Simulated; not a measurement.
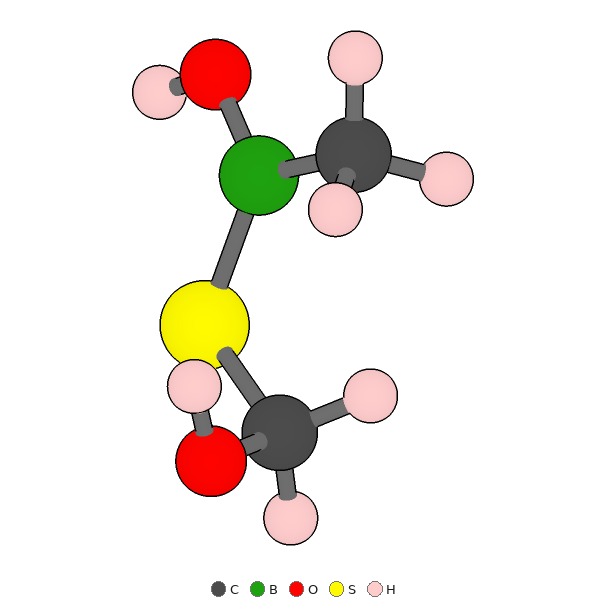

(Drawn from a calculation with the program.)

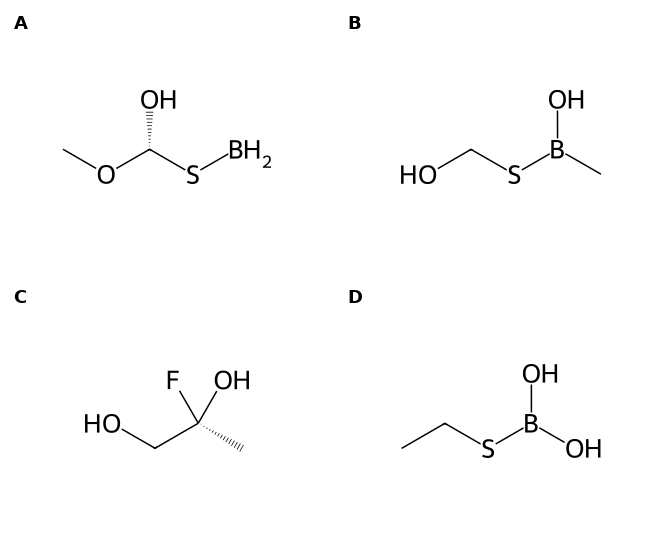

### The first picture shows one of the molecules drawn in the second. Which?

B, `CB(O)SCO`.

Run times: 4 timed runs behind this (inputs of 13 atoms) took 20 to 66 s of wall time each, on 2 threads of AMD EPYC 7R13, plus one NVIDIA H100 GPU for 3 of the runs. The hosts and some GPUs were shared, and the program was a development build.
